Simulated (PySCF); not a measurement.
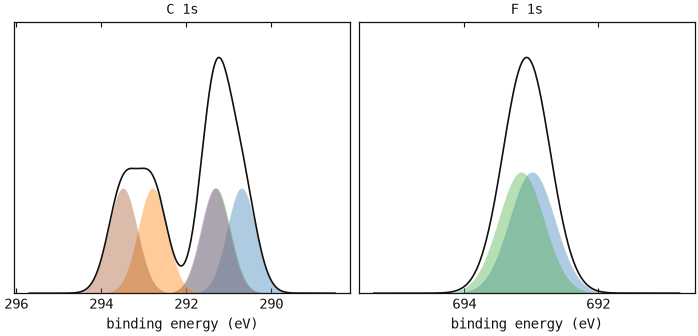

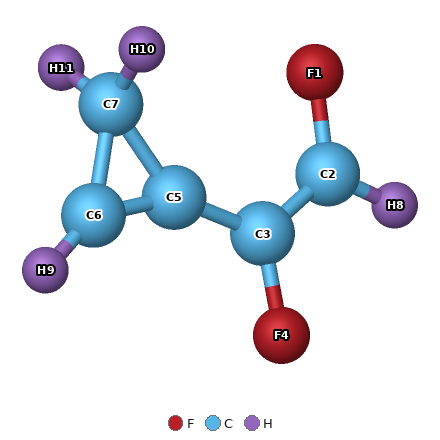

Simulated XPS of C₅H₄F₂, SMILES F/C=C(/F)C1=CC1. Vertical core-electron binding energies by ΔSCF (B3LYP, pcX-2 on the ionised atom, pcseg-1 elsewhere, spin-free X2C; PySCF, at a PBE0-D3(BJ)/def2-SVP geometry (no frequency check)), gas phase, against the vacuum level. One atom of each kind was ionised; within a panel, areas follow the number of like atoms, each panel is scaled alone, Gaussians of 0.8 eV full width. Only the regions named are shown. Lines closer than the width merge in the curve.

> Assign the components.

| level | atoms | binding energy (eV) |
| --- | --- | --- |
| C 1s | C3 | 293.5 |
| C 1s | C2 | 292.8 |
| C 1s | C5 | 291.3 |
| C 1s | C7 | 291.3 |
| C 1s | C6 | 290.7 |
| F 1s | F1 | 693.2 |
| F 1s | F4 | 693.0 |

> How large is the chemical shift across the C 1s region?

2.8 eV, from C6 at 290.7 eV to C3 at 293.5 eV.

Note: one conformer of a flexible molecule.

The PySCF run behind this (11 atoms in its input) took 1.7 min on one thread of Arm Neoverse N1, with a peak memory of 0.57 GiB. The host was shared with other jobs.
